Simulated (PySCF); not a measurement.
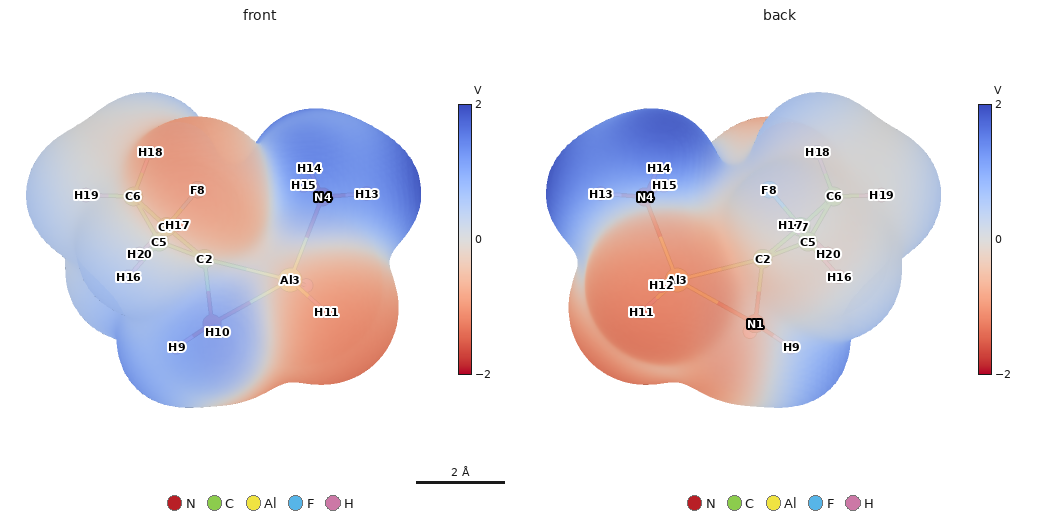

C4H12AlFN2. The molecular electrostatic potential painted on the density surface at 0.001 e/bohr³, seen from the front and from behind; the colour scale runs from red (negative) to blue (positive).

Geometry: GFN2-xTB.

Level of theory: PBE0/pcSseg-1, SCF density, gas phase, non-relativistic in PySCF 2.14.0.

```xyz
20

N    -0.2788   -1.7436    0.6214
C    -0.3488   -0.3505    0.0719
Al    1.5526   -1.0443   -0.1094
N     2.4356    0.8350   -0.1893
C    -1.3839   -0.1687   -1.0561
C    -1.8655    1.1176   -0.3685
C    -1.1251    0.6793    0.8937
F    -0.3215    1.6588    1.4796
H    -1.1368   -2.2765    0.4750
H    -0.1388   -1.6760    1.6283
H     2.3620   -1.5346    1.1344
H     1.8575   -1.5767   -1.5340
H     3.4490    0.8537   -0.1306
H     2.1493    1.3239   -1.0348
H     2.0554    1.3494    0.6046
H    -2.1530   -0.9443   -1.0598
H    -0.9871   -0.0678   -2.0647
H    -1.4233    2.0163   -0.7927
H    -2.9409    1.2579   -0.2733
H    -1.7631    0.3017    1.7013
```

**Where is the surface potential most negative and most positive?**

The most negative region (about −1.3 V, or −30 kcal/mol for a unit charge) lies over H11 and H12, the most positive (about +1.8 V, or +42 kcal/mol for a unit charge) over H13 and H14.

The PBE0/pcSseg-1 NMR shielding run behind this (20 atoms in its input) needed 2.2 min (wall time) on one thread of Intel Xeon at 2.5 GHz, with a peak memory of 0.92 GiB. The host was shared with other jobs.
